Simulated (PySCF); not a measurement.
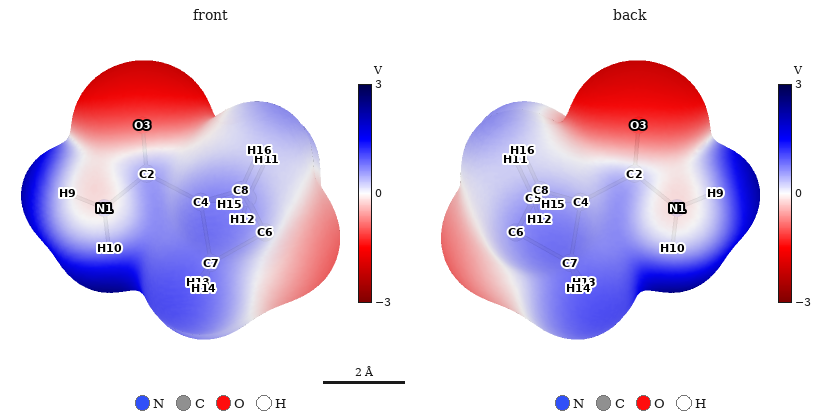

Figure. C$_{6}$H$_{8}$NO (SMILES NC(=O)C12C[C](C1)C2) (doublet). The molecular electrostatic potential painted on the density surface at 0.002 e/bohr³, seen from the front and from behind; red is negative and blue positive.

Geometry: GFN2-xTB.

Theory: PySCF, UKS B3LYP, pcH-1 on C H N O, non-relativistic, mean-field spin-orbit, GIAO.

```yaml
atoms:
  - { symbol: N, position_ang: [2.0913, 0.3196, 0.8161] }
  - { symbol: C, position_ang: [1.1049, -0.6022, 0.8039] }
  - { symbol: O, position_ang: [1.1795, -1.6727, 1.3560] }
  - { symbol: C, position_ang: [-0.1171, -0.1654, 0.0253] }
  - { symbol: C, position_ang: [-0.6973, -0.9312, -1.1792] }
  - { symbol: C, position_ang: [-1.5802, 0.2869, -0.8724] }
  - { symbol: C, position_ang: [-0.3244, 1.1624, -0.7164] }
  - { symbol: C, position_ang: [-1.5326, -0.0541, 0.6240] }
  - { symbol: H, position_ang: [2.9444, 0.1151, 1.3104] }
  - { symbol: H, position_ang: [1.9989, 1.2021, 0.3457] }
  - { symbol: H, position_ang: [-1.1090, -1.9143, -0.9814] }
  - { symbol: H, position_ang: [-0.1127, -0.9072, -2.0938] }
  - { symbol: H, position_ang: [-0.4243, 2.0598, -0.1117] }
  - { symbol: H, position_ang: [0.2701, 1.3305, -1.6105] }
  - { symbol: H, position_ang: [-1.6976, 0.7570, 1.3270] }
  - { symbol: H, position_ang: [-2.0015, -0.9772, 0.9456] }
```

### Which sites attract a positive test charge, and which a negative one?

A positive charge is drawn to the negative regions and a negative charge to the positive ones. The most negative region (about −2.0 V, or −46 kcal/mol for a unit charge) lies over O3, the most positive (about +2.4 V, or +55 kcal/mol for a unit charge) over H10. O3 is a likely acceptor of a hydrogen bond.

Cost: the PySCF run behind this (16 atoms in its input) took 68 s on one thread of Arm Neoverse V1, with a peak memory of 0.97 GiB. The host was shared with other jobs.
